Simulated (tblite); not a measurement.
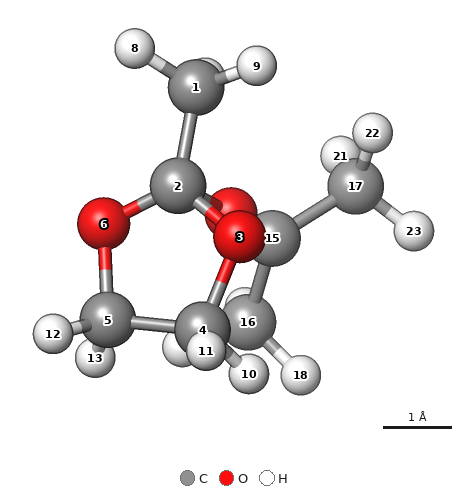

**Figure 1.** The structure as given in the input (ball-and-stick view, seen at a tilt; atoms are numbered from 1 in the order of the input).

## Geometry relaxation of C7H13O3 (charge +1) (part 1 of 3)

- system: C7H13O3, charge +1
- method: GFN2-xTB geometry optimisation, gas phase (tblite 0.8.0)

The input:
```
{"job": {"kind": "relax", "xc": "GFN2-xTB", "basis": "xTB"}, "charge": 1, "multiplicity": 1}
C      2.110800     0.219600    -0.367700
C      0.651500     0.081800    -0.125200
O      0.198900    -0.952000     0.502600
C     -1.269400    -0.810800     0.570600
C     -1.534600     0.514900    -0.087200
O     -0.203000     0.943200    -0.486700
H      2.270800     0.039900    -1.446000
H      2.407800     1.272700    -0.157700
H      2.681100    -0.494000     0.235300
H     -1.706600    -1.697400     0.083600
H     -1.534300    -0.856300     1.649800
H     -1.953600     1.288000     0.557700
H     -2.136100     0.453800    -1.002200
O      0.461200    -0.881900    -1.196600
C      0.274100    -1.651000    -2.084700
C     -1.023400    -1.722500    -2.834100
C      1.352300    -2.645700    -2.494300
H     -1.546600    -2.676000    -2.625500
H     -0.841100    -1.712500    -3.933100
H     -1.642800    -0.873700    -2.561100
H      1.703400    -2.392500    -3.504200
H      2.187300    -2.598600    -1.793300
H      0.962800    -3.661700    -2.520200
```

The first line tells a small driver script what to run in tblite; the rest is the geometry in Å.

Hardware: 1 CPU thread, shared host.

Launched with:
```bash
OMP_NUM_THREADS=1 python <driver script> task.json out
```

The program's output:
```
step      E/eV     max force
  0    -904.64608   11.096
  1    -906.60051    4.480
  2    -906.98980    4.132
  3    -907.31925    1.130
  4    -907.48044    1.045
  5    -907.60049    1.023
  6    -907.75750    1.261
  7    -907.92441    1.144
  8    -908.05242    0.876
  9    -908.12669    0.666
 10    -908.18557    0.596
 11    -908.24811    0.533
 12    -908.31997    0.664
 13    -908.39550    0.705
 14    -908.45532    0.571
 15    -908.49884    0.386
 16    -908.53099    0.374
 17    -908.55907    0.354
 18    -908.58376    0.300
 19    -908.60172    0.235
 20    -908.61366    0.238
 21    -908.62494    0.243
 22    -908.63781    0.296
 23    -908.64894    0.257
 24    -908.65623    0.145
 25    -908.66152    0.153
 26    -908.66648    0.152
 27    -908.67111    0.164
 28    -908.67450    0.123
 29    -908.67646    0.100
 30    -908.67794    0.085
 31    -908.67959    0.098
 32    -908.68104    0.080
 33    -908.68193    0.063
 34    -908.68249    0.052
 35    -908.68307    0.058
 36    -908.68381    0.075
 37    -908.68471    0.092
 38    -908.68577    0.094
 39    -908.68715    0.085
 40    -908.68895    0.107
 41    -908.69086    0.092
 42    -908.69246    0.097
 43    -908.69384    0.093
 44    -908.69533    0.079
 45    -908.69710    0.110
 46    -908.69880    0.099
 47    -908.69999    0.075
 48    -908.70082    0.056
 49    -908.70165    0.058
 50    -908.70260    0.066
 51    -908.70346    0.059
 52    -908.70409    0.064
 53    -908.70456    0.063
 54    -908.70503    0.050
 55    -908.70555    0.075
 56    -908.70604    0.064
 57    -908.70649    0.073
 58    -908.70696    0.054
 59    -908.70754    0.059
 60    -908.70819    0.082
 61    -908.70902    0.088
 62    -908.71000    0.085
 63    -908.71098    0.068
 64    -908.71178    0.062
 65    -908.71238    0.067
 66    -908.71299    0.061
 67    -908.71371    0.059
 68    -908.71449    0.065
 69    -908.71529    0.071
 70    -908.71610    0.111
 71    -908.71702    0.079
 72    -908.71827    0.094
 73    -908.72020    0.111
 74    -908.72272    0.147
 75    -908.72532    0.171
 76    -908.72788    0.146
 77    -908.73006    0.116
 78    -908.73145    0.101
 79    -908.73277    0.096
 80    -908.73434    0.110
 81    -908.73585    0.087
 82    -908.73694    0.068
 83    -908.73787    0.096
 84    -908.73864    0.059
 85    -908.73926    0.077
 86    -908.73971    0.088
 87    -908.74004    0.051
 88    -908.74025    0.026
 89    -908.74047    0.035
 90    -908.74072    0.040
 91    -908.74116    0.052
 92    -908.74176    0.063
 93    -908.74262    0.065
 94    -908.74380    0.077
 95    -908.74547    0.090
 96    -908.74753    0.101
 97    -908.74891    0.129
 98    -908.74951    0.204
 99    -908.75221    0.073
100    -908.75325    0.069
101    -908.75512    0.083
102    -908.75597    0.132
103    -908.75709    0.210
104    -908.75934    0.210
105    -908.76152    0.178
106    -908.76391    0.098
107    -908.76640    0.094
108    -908.76878    0.124
109    -908.77050    0.130
110    -908.77288    0.121
111    -908.77547    0.113
112    -908.77977    0.120
113    -908.78167    0.138
114    -908.78404    0.168
115    -908.78644    0.162
116    -908.78809    0.143
117    -908.79051    0.079
118    -908.79185    0.067
119    -908.79334    0.085
120    -908.79445    0.078
121    -908.79558    0.109
122    -908.79711    0.109
123    -908.79948    0.140
124    -908.80129    0.162
125    -908.80241    0.089
126    -908.80354    0.079
127    -908.80449    0.072
128    -908.80522    0.066
129    -908.80616    0.064
130    -908.80712    0.065
131    -908.80811    0.059
132    -908.80891    0.084
133    -908.80949    0.074
134    -908.81011    0.051
135    -908.81080    0.050
136    -908.81133    0.058
137    -908.81210    0.049
138    -908.81274    0.048
139    -908.81333    0.054
140    -908.81385    0.054
141    -908.81448    0.067
142    -908.81528    0.070
143    -908.81628    0.063
144    -908.81724    0.075
145    -908.81839    0.080
146    -908.81980    0.082
147    -908.82117    0.065
148    -908.82204    0.086
149    -908.82264    0.061
150    -908.82309    0.049
151    -908.82370    0.043
152    -908.82424    0.041
153    -908.82485    0.049
154    -908.82528    0.044
155    -908.82559    0.042
156    -908.82587    0.042
157    -908.82620    0.046
158    -908.82657    0.043
159    -908.82689    0.040
160    -908.82713    0.034
161    -908.82733    0.031
162    -908.82757    0.035
163    -908.82794    0.041
164    -908.82839    0.043
165    -908.82887    0.042
166    -908.82936    0.055
167    -908.82988    0.052
168    -908.83045    0.052
169    -908.83116    0.065
170    -908.83214    0.078
171    -908.83339    0.083
172    -908.83468    0.084
173    -908.83576    0.096
174    -908.83670    0.071
175    -908.83770    0.099
176    -908.83889    0.094
177    -908.84015    0.102
178    -908.84151    0.071
179    -908.84234    0.117
180    -908.84387    0.136
181    -908.84574    0.138
182    -908.84754    0.096
183    -908.84873    0.084
184    -908.85030    0.108
185    -908.85199    0.105
186    -908.85366    0.100
187    -908.85527    0.141
188    -908.85443    0.186
189    -908.85650    0.050
190    -908.85680    0.044
191    -908.85732    0.042
192    -908.85773    0.039
193    -908.85802    0.043
194    -908.85831    0.043
195    -908.85857    0.041
196    -908.85893    0.050
197    -908.85947    0.065
198    -908.86024    0.083
199    -908.86110    0.081
200    -908.86207    0.092
201    -908.86324    0.085
202    -908.86451    0.088
203    -908.86641    0.112
204    -908.86868    0.124
205    -908.87067    0.167
206    -908.87177    0.216
207    -908.87479    0.173
208    -908.87733    0.108
209    -908.88026    0.130
210    -908.88317    0.166
211    -908.88469    0.153
212    -908.88642    0.087
213    -908.88768    0.079
214    -908.88843    0.111
215    -908.88898    0.085
216    -908.88991    0.089
217    -908.89046    0.061
218    -908.89091    0.050
219    -908.89136    0.034
220    -908.89158    0.044
221    -908.89185    0.033
222    -908.89207    0.029
223    -908.89231    0.030
224    -908.89243    0.022
225    -908.89253    0.021
226    -908.89259    0.013
227    -908.89265    0.013
228    -908.89269    0.013
229    -908.89273    0.013
230    -908.89278    0.014
231    -908.89285    0.017
232    -908.89294    0.018
233    -908.89307    0.021
234    -908.89318    0.022
235    -908.89329    0.022
236    -908.89339    0.023
237    -908.89347    0.021
238    -908.89353    0.017
239    -908.89360    0.017
240    -908.89368    0.020
241    -908.89379    0.024
242    -908.89392    0.030
243    -908.89408    0.030
244    -908.89424    0.024
245    -908.89439    0.027
246    -908.89454    0.026
247    -908.89469    0.029
248    -908.89486    0.027
249    -908.89504    0.023
250    -908.89520    0.024
251    -908.89530    0.021
252    -908.89540    0.015
253    -908.89545    0.012
254    -908.89549    0.016
255    -908.89551    0.016
256    -908.89553    0.010
```

Trajectory as extended XYZ (Å, eV, eV/Å), 21 of the 257 frames kept, from step=0 to step=256:
```
23
Properties=species:S:1:pos:R:3:forces:R:3 step=0 energy=-904.64608
C     2.1108    0.2196   -0.3677    1.6260   2.2690   0.8310
C     0.6515    0.0818   -0.1252    1.6410  -0.9020  -2.4940
O     0.1989   -0.9520    0.5026   -3.0760  -1.6310  10.5360
C    -1.2694   -0.8108    0.5706    0.4810  -1.1280   1.3620
C    -1.5346    0.5149   -0.0872    0.1790   0.5890  -0.6220
O    -0.2030    0.9432   -0.4867   -1.9240   4.3200   1.3100
H     2.2708    0.0399   -1.4460    0.3390   0.3340   0.6430
H     2.4078    1.2727   -0.1577    0.1610  -0.7250   0.0640
H     2.6811   -0.4940    0.2353   -0.1650   0.3010  -0.1300
H    -1.7066   -1.6974    0.0836    0.1120   0.3420   0.0010
H    -1.5343   -0.8563    1.6498    0.0510   0.1360  -0.5470
H    -1.9536    1.2880    0.5577    0.0250  -0.0670   0.1000
H    -2.1361    0.4538   -1.0022    0.0140  -0.0080   0.1640
O     0.4612   -0.8819   -1.1966    1.2170  -0.6490  -7.7010
C     0.2741   -1.6510   -2.0847   -0.1350  -3.2920  -3.7040
C    -1.0234   -1.7225   -2.8341   -0.0770  -0.5160  -0.5580
C     1.3523   -2.6457   -2.4943   -0.2700   0.2490   0.0960
H    -1.5466   -2.6760   -2.6255    0.2260   0.5300  -0.0770
H    -0.8411   -1.7125   -3.9331   -0.0650   0.0360   0.8020
H    -1.6428   -0.8737   -2.5611   -0.1780  -0.1200  -0.1740
H     1.7034   -2.3925   -3.5042   -0.1090  -0.0950   0.3310
H     2.1873   -2.5986   -1.7933   -0.0800  -0.0510  -0.1780
H     0.9628   -3.6617   -2.5202    0.0060   0.0790  -0.0540
23
Properties=species:S:1:pos:R:3:forces:R:3 step=13 energy=-908.39550
C     2.1478    0.3788   -0.1503    0.2460   0.1550   0.0920
C     0.7026    0.1898    0.0506   -0.0060   0.0360  -0.1170
O     0.2410   -0.7700    0.7703    0.0260  -0.1760   0.0340
C    -1.1908   -0.7290    0.7267   -0.1360  -0.0390   0.1540
C    -1.4765    0.6198    0.0367   -0.0160  -0.2030  -0.0770
O    -0.1555    1.0889   -0.2712   -0.0340   0.1890  -0.0270
H     2.4266    0.2923   -1.2087   -0.2240   0.0950   0.2540
H     2.3953    1.3981    0.1583    0.1480  -0.1480   0.0390
H     2.7068   -0.3757    0.4075   -0.0970   0.2210   0.0180
H    -1.5159   -1.6100    0.1600   -0.0580   0.1870  -0.0120
H    -1.6060   -0.7872    1.7298    0.1470  -0.0440   0.2230
H    -2.0076    1.3652    0.6455    0.2640  -0.1820  -0.0770
H    -2.0141    0.4561   -0.8974   -0.0410   0.2380  -0.1220
O     0.3766   -0.8242   -1.7809    0.2490   0.4370   0.3580
C     0.2099   -1.8281   -2.4538    0.0280  -0.0260   0.3010
C    -1.1336   -1.9354   -3.0773   -0.0190  -0.0780  -0.2010
C     1.3142   -2.8006   -2.6220    0.0670  -0.2400  -0.2120
H    -1.6786   -2.8337   -2.8395   -0.0030  -0.3580   0.1760
H    -1.0610   -1.8913   -4.1495    0.1120  -0.0520  -0.5070
H    -1.6804   -1.0589   -2.7406   -0.2910  -0.0380  -0.0940
H     1.7658   -2.6235   -3.5883    0.2310   0.2540  -0.3330
H     2.0834   -2.7032   -1.8598   -0.0740   0.2390   0.0320
H     1.0204   -3.8311   -2.6663   -0.5190  -0.4670   0.0960
23
Properties=species:S:1:pos:R:3:forces:R:3 step=26 energy=-908.66648
C     2.1916    0.5158    0.0370   -0.0300  -0.0120   0.0030
C     0.7470    0.2951    0.1836    0.0760   0.0050   0.0390
O     0.2850   -0.7431    0.7802    0.0480   0.0910  -0.1030
C    -1.1491   -0.6899    0.7782   -0.0330   0.0600   0.0120
C    -1.4330    0.6600    0.0877   -0.0220  -0.0380  -0.0030
O    -0.1163    1.1673   -0.1741    0.0480  -0.1100   0.0930
H     2.4379    0.4864   -1.0274    0.0050  -0.0190   0.0370
H     2.4774    1.5068    0.3945   -0.0970  -0.0340  -0.0120
H     2.7484   -0.2536    0.5679   -0.0310   0.0160  -0.0540
H    -1.5320   -1.5554    0.2326    0.0560   0.0310  -0.0380
H    -1.4929   -0.7395    1.8123   -0.0020   0.0140   0.0630
H    -1.9676    1.3756    0.7161    0.0370   0.0220  -0.0140
H    -1.9424    0.5569   -0.8715   -0.0300   0.0060  -0.0310
O     0.3473   -0.8263   -1.9060   -0.0550   0.0050   0.0790
C     0.1574   -1.8274   -2.5750    0.0130  -0.0710  -0.0700
C    -1.1588   -2.0756   -3.2477    0.0830   0.0020   0.0320
C     1.2196   -2.8706   -2.7459   -0.0420   0.0490   0.0250
H    -1.5517   -3.0416   -2.9319   -0.0260   0.0580  -0.0650
H    -1.0191   -2.1101   -4.3285   -0.0010  -0.0280   0.0790
H    -1.8657   -1.2823   -3.0030    0.0210  -0.0970  -0.0820
H     1.7329   -2.7196   -3.6982   -0.0730   0.0500   0.0750
H     1.9472   -2.7637   -1.9428    0.0600  -0.1060  -0.0850
H     0.8072   -3.8779   -2.7583   -0.0040   0.1050   0.0200
23
Properties=species:S:1:pos:R:3:forces:R:3 step=38 energy=-908.68577
C     2.1947    0.5203    0.0447    0.0070   0.0240   0.0080
C     0.7553    0.2959    0.1911   -0.0030  -0.0450   0.0260
O     0.2909   -0.7363    0.7909    0.0070  -0.0340  -0.0060
C    -1.1441   -0.6773    0.7938    0.0070   0.0300   0.0040
C    -1.4209    0.6719    0.1024   -0.0320   0.0190  -0.0260
O    -0.1030    1.1744   -0.1574    0.0060  -0.0250   0.0280
H     2.4484    0.5053   -1.0169    0.0160  -0.0200   0.0180
H     2.4456    1.5140    0.4143    0.0410   0.0260  -0.0050
H     2.7571   -0.2430    0.5755    0.0000  -0.0030  -0.0420
H    -1.5253   -1.5365    0.2357    0.0330   0.0330   0.0340
H    -1.4814   -0.7310    1.8317   -0.0150   0.0140  -0.0180
H    -1.9526    1.3964    0.7207    0.0040   0.0200   0.0390
H    -1.9222    0.5715   -0.8605   -0.0640  -0.0230  -0.0410
O     0.2860   -0.8423   -1.8636    0.0270  -0.0100   0.0900
C     0.1389   -1.8362   -2.5524   -0.0260   0.0070  -0.0280
C    -1.1459   -2.1030   -3.2710   -0.0290  -0.0150  -0.0380
C     1.2067   -2.8633   -2.7479   -0.0110   0.0180   0.0000
H    -1.5488   -3.0651   -2.9643   -0.0320  -0.0250   0.0090
H    -0.9592   -2.1604   -4.3405    0.0210  -0.0120  -0.0410
H    -1.8777   -1.3215   -3.0823    0.0050   0.0120  -0.0050
H     1.6796   -2.6836   -3.7135    0.0010  -0.0090  -0.0010
H     1.9720   -2.8026   -1.9784   -0.0070   0.0310   0.0090
H     0.7763   -3.8605   -2.7723    0.0440  -0.0130  -0.0130
23
Properties=species:S:1:pos:R:3:forces:R:3 step=51 energy=-908.70346
C     2.2144    0.5393    0.0807   -0.0290   0.0080   0.0030
C     0.7741    0.3179    0.2429   -0.0280  -0.0120   0.0080
O     0.3049   -0.6869    0.8786   -0.0390  -0.0100   0.0150
C    -1.1311   -0.6308    0.8525   -0.0170   0.0170   0.0200
C    -1.4050    0.7065    0.1384    0.0190   0.0130  -0.0060
O    -0.0813    1.1793   -0.1548   -0.0050  -0.0030  -0.0310
H     2.4572    0.5434   -0.9829    0.0020  -0.0270  -0.0080
H     2.4744    1.5270    0.4617    0.0230   0.0280  -0.0020
H     2.7902   -0.2267    0.5924   -0.0380  -0.0280  -0.0200
H    -1.4938   -1.4968    0.2941    0.0300   0.0040   0.0270
H    -1.4964   -0.6705    1.8799    0.0110  -0.0100   0.0270
H    -1.9061    1.4522    0.7608    0.0180  -0.0050  -0.0110
H    -1.9369    0.5950   -0.8088    0.0150  -0.0080   0.0160
O     0.1198   -1.0066   -1.7495   -0.0150   0.0220  -0.0270
C     0.0639   -1.9158   -2.5588    0.0140  -0.0260   0.0510
C    -1.1601   -2.1695   -3.3830    0.0260   0.0010   0.0030
C     1.2033   -2.8566   -2.7887    0.0170   0.0090  -0.0060
H    -1.6281   -3.0997   -3.0620    0.0230   0.0110  -0.0020
H    -0.8851   -2.2875   -4.4271   -0.0020  -0.0220  -0.0390
H    -1.8779   -1.3594   -3.2853   -0.0080   0.0140   0.0100
H     1.6449   -2.6343   -3.7593    0.0070  -0.0160  -0.0160
H     1.9703   -2.7455   -2.0258   -0.0190   0.0080   0.0050
H     0.8551   -3.8866   -2.8162   -0.0050   0.0310  -0.0170
```

The GFN2-xTB geometry optimisation behind this (23 atoms in its input) took 2.8 s of wall time on one thread of Intel Xeon 6975P-C. The machine was shared with other jobs, which can slow a run.
